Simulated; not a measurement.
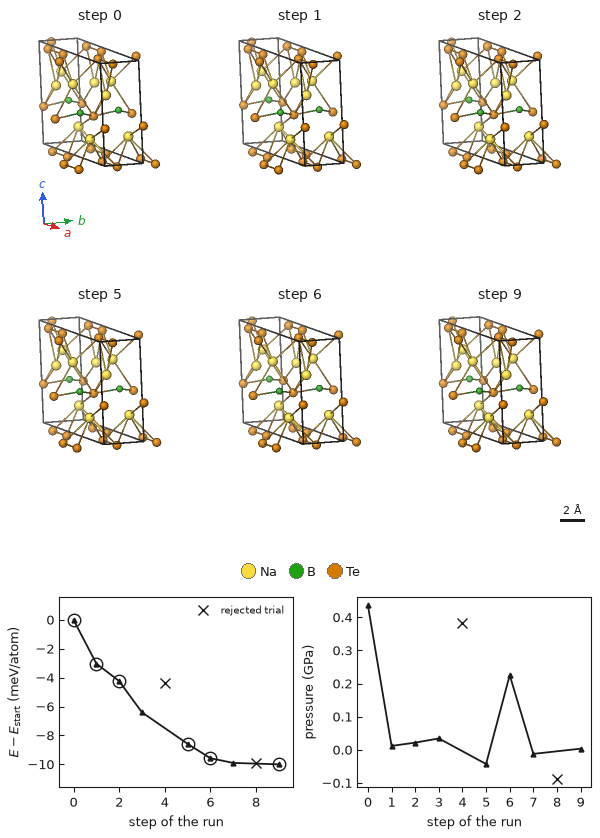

Frames of a relaxation of solid Na3BTe3 (built on the In3AsSe3-8 type type), marked on the history of the run. Style: ball-and-stick. Shown: the conventional cell (2 times the calculation's cell), slightly off an axis. Lengths and directions refer to the drawn axes.

Theory: DFT, r2SCAN+rVV10, plane waves, PAW.

The input:
```yaml
crystal:
  lattice:
    - [6.3137221791, -1.7563975728, 0.0385944287]
    - [6.3137221791, 1.7563975728, 0.0385944287]
    - [-0.9665618252, 0.0, 8.5674486543]
  atoms:
    - { symbol: Na, position: [0.2251263689, 0.2251263689, 0.7862932069] }
    - { symbol: Na, position: [0.4705449156, 0.4705449156, 0.3033573783] }
    - { symbol: Na, position: [0.748084874, 0.748084874, 0.3768580881] }
    - { symbol: B, position: [0.3682801698, 0.3682801698, 0.56254395] }
    - { symbol: Te, position: [0.6121950735, 0.6121950735, 0.0445782052] }
    - { symbol: Te, position: [0.8567907794, 0.8567907794, 1.0466447245] }
    - { symbol: Te, position: [-0.0310261811, -0.0310261811, 0.629724447] }
kpoints:
  mp_grid: { grid: [8, 8, 4] }
hamiltonian:
  xc: r2scan
  dispersion: rvv10
scf:
  occupations: { method: fermi_dirac, width: 0.03 }
relax:
  f_tol: 0.01
  cell: {}
  max_steps: 120
```

Command:
```bash
dft run input.yaml --threads 4 --pin off --max-ram 4608MiB --backend cpu --events-out ev --progress --plain --runs-dir out
```

> Describe the path.

The run was cut off at its time limit before the relaxation converged, so the last structure is only a point on the way. After 7 accepted moves (9 points after the start) the energy has fallen by 10.0 meV per atom. Largest force component: 0.15 eV/Å at the start, 0.011 eV/Å at the end. Pressure: 0.44 GPa at the start and 0.00 GPa at the end. The line search rejected the trial steps at points 4, 8 of the run. The largest move relative to the cell is that of Te7, 0.18 Å along [−1 0 2]. By element the largest moves are Te 0.18 Å, Na 0.16 Å, B 0.02 Å. Cell: a 12.628 → 12.347 Å (−2.2 %), b 3.513 → 3.683 Å (+4.9 %), c 8.622 → 8.649 Å (+0.3 %), β 96.1° → 95.4°. Volume +3.0 %. Some distances before and after: Te5–Te6 3.087 → 2.813 Å, Na3–Te6 3.289 → 3.368 Å, B4–Te7 2.209 → 2.277 Å, Na3–Te7 3.353 → 3.298 Å. Bond angles that change, for instance: Te5–Na3–Te7 156.6° → 147.5°, Na1–Te7–Na3 163.2° → 172.3°, Te5–Na2–Te7 133.4° → 126.9°. The space group stays Cm (No. 8). From step 0 to 1: Te7 moves most (0.10 Å), volume +2.3 %, energy −3.0 meV per atom. From step 1 to 2: Te6 moves most (0.04 Å), energy −1.2 meV per atom. From step 2 to 5: Na3 moves most (0.05 Å), volume +0.5 %, energy −4.3 meV per atom. From step 5 to 6: Na2 moves most (0.07 Å), volume −0.3 %, energy −1.0 meV per atom. From step 6 to 9: Te6 moves most (0.03 Å), volume +0.5 %, energy −0.4 meV per atom.

```
step  E − E(0), meV/atom  largest force component, eV/Å  pressure, GPa  volume, Å³/atom      note
   0                0.00                         0.1466           0.44           27.164          
   1               -3.02                         0.1708           0.01           27.778          
   2               -4.24                         0.0950           0.02           27.772          
   3               -6.40                         0.1012           0.03           27.821          
   4               -4.39                         0.6803           0.38           27.981  rejected
   5               -8.57                         0.1257          -0.04           27.925          
   6               -9.57                         0.1011           0.23           27.839          
   7               -9.90                         0.0261          -0.01           27.991          
   8               -9.89                         0.0314          -0.09           28.044  rejected
   9              -10.00                         0.0106           0.00           27.973
```

The r2SCAN+rVV10 relaxation behind this (7 atoms in its input) was stopped at its time limit after 7.6 min of wall time on 4 threads of Arm Neoverse V2, with a peak memory of 1.7 GiB. The host was shared with other jobs. The program was a development build.
